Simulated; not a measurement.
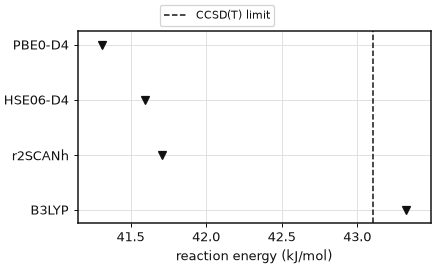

Electronic reaction energy of C₂H₅Br (CCBr) + InH₃O ([OH][InH2]) → C₂H₇InO (CC[O][InH2]) + HBr (Br) (SMILES in brackets) at several levels (functionals in def2-TZVPP unless a basis is named), isolated molecules at PBE0-D4 triple-zeta geometries, minima by their frequencies, no zero-point or thermal terms. The line is frozen-core CCSD(T) at the basis limit (MP2 extrapolated from triple and quadruple zeta, plus CCSD(T) less MP2 in a smaller set). No dispersion term is added to r2SCANh and B3LYP. Core potentials past Kr.

### What range do the values span, the line included?

From 41.3 kJ/mol (PBE0-D4) to 43.3 kJ/mol (B3LYP).

### What do zero-point energy and temperature add?

Zero-point change −8.9 kJ/mol; at 298.15 K and 1 bar the CCSD(T) limit plus thermal terms gives an enthalpy of reaction of 36.7 and a free energy of 40.2 kJ/mol (harmonic PBE0-D4 modes, ideal gas).

Caveats: no scalar relativity up to krypton; outer-core shells are correlated without core-valence functions, which makes the correlated values less sure; spin-orbit coupling is left out, and with In it can shift these values; one conformer of each flexible molecule.
